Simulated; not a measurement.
## Electronic structure of CH4ClFSSn in real space

Input file:

```
crystal:
  periodic: [false, false, false]
  atoms:
    - { symbol: C, position_ang: [-0.3629, -0.9053, -0.9919] }
    - { symbol: Sn, position_ang: [0.7018, 0.4422, 0.276] }
    - { symbol: F, position_ang: [2.5379, -0.0969, 0.2772] }
    - { symbol: S, position_ang: [-0.1167, 0.3333, 2.5121] }
    - { symbol: Cl, position_ang: [0.5344, 2.6472, -0.5365] }
    - { symbol: H, position_ang: [-0.3304, -1.8859, -0.6315] }
    - { symbol: H, position_ang: [-1.4496, -0.5478, -1.0033] }
    - { symbol: H, position_ang: [0.0335, -0.786, -2.041] }
    - { symbol: H, position_ang: [-1.4595, 0.7529, 2.1219] }
basis:
  gaussian:
    orbitals: def2-SVP
hamiltonian:
  xc:
    name: B97M-V
output:
  orbitals: {}
```

Launched as:

```sh
python energy_ch4clfssn.py
```

Core potentials replace the inner electrons of Sn.

Level of theory: SCF B97M-V, Gaussian basis.

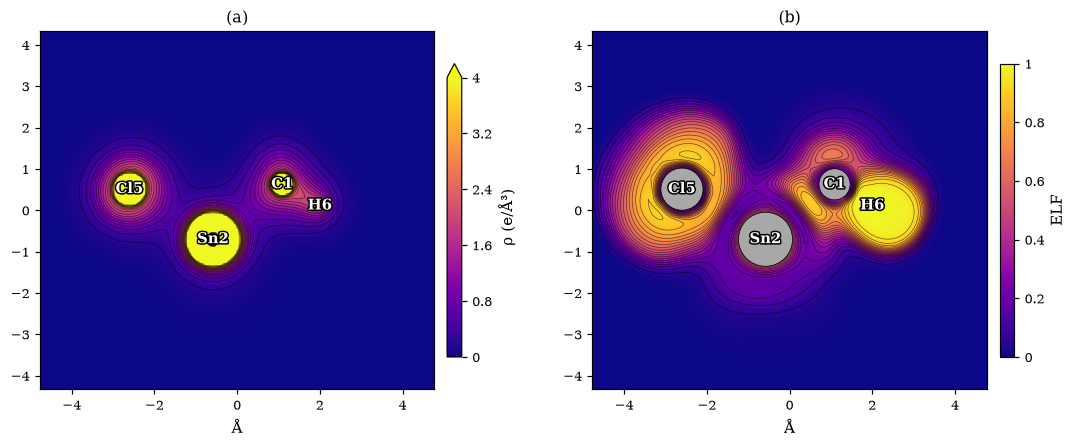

Figure 1. (a) electron density; (b) ELF on the plane of atoms C1, Sn2 and Cl5. Grey discs cover the atomic cores in the ELF map.

### Read the bonding off the picture.

- The section cuts through C, Sn, Cl and H sites.
- C–Sn (2.13 Å): ρ is about 0.7 e/Å³ halfway; the ELF peaks at about 0.90 in the valence shell of C, 0.7 Å from its nucleus, and drops to about 0.20 between the two atoms.
- Sn–Cl (2.36 Å): ρ at the midpoint is about 0.53 e/Å³; the ELF peaks at about 0.85 in the valence shell of Cl, 0.8 Å from its nucleus, and drops to about 0.15 between the two atoms.
- C–H (1.05 Å): ρ at the midpoint is about 2.1 e/Å³; the ELF climbs to about 1 towards the hydrogen, as it does in any bond to H (a covalent bond by its length).
- The ELF also peaks beside Cl5, away from the bonds: lone-pair regions.

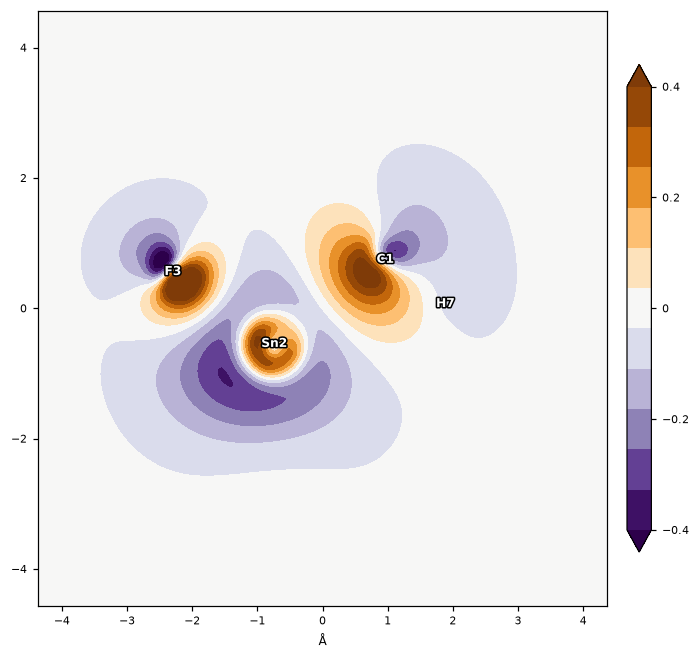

Figure 2. The LUMO on the plane of atoms Sn2, C1 and H7 (values in Å⁻³ᐟ²; the overall sign is arbitrary).

### Describe this orbital and give its energy.

Its weight (Hirshfeld) is mainly on Sn2 (about 40 %), S4 (about 20 %), Cl5 (about 20 %), C1 (about 10 %) and F3 (about 10 %). Its energy is −2.38 eV.

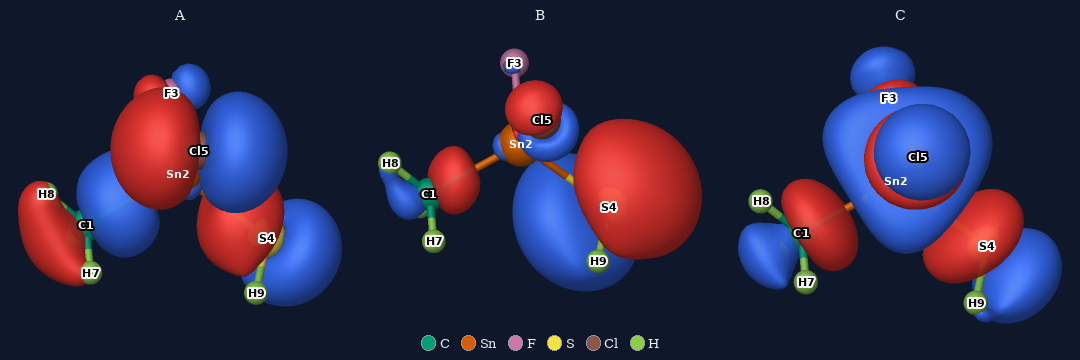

Figure 3. Three frontier orbitals at ±0.08 Å⁻³ᐟ² (red and blue are the two phases), in no order.

### Which picture is the HOMO−1, the HOMO and the LUMO?

A is the HOMO−1 (−7.78 eV). By Hirshfeld shares it lies mainly on Cl5 (about 50 %), S4 (about 20 %), C1 (about 15 %) and Sn2 (about 10 %); largely a combination of lone pairs on Cl5 and S4. B is the HOMO (−6.92 eV). It lies mainly on S4 (about 80 %) and Sn2 (about 10 %); largely a lone pair of S4. C is the LUMO (−2.38 eV). By Hirshfeld shares it lies mainly on Sn2 (about 40 %), S4 (about 20 %), Cl5 (about 20 %), C1 (about 10 %) and F3 (about 10 %).

### What is the HOMO–LUMO gap?

4.54 eV between the orbital energies.

The run behind this (9 atoms in its input) needed 20 s of wall time on one thread of Arm Neoverse V1. The host was shared, and the program was a development build.
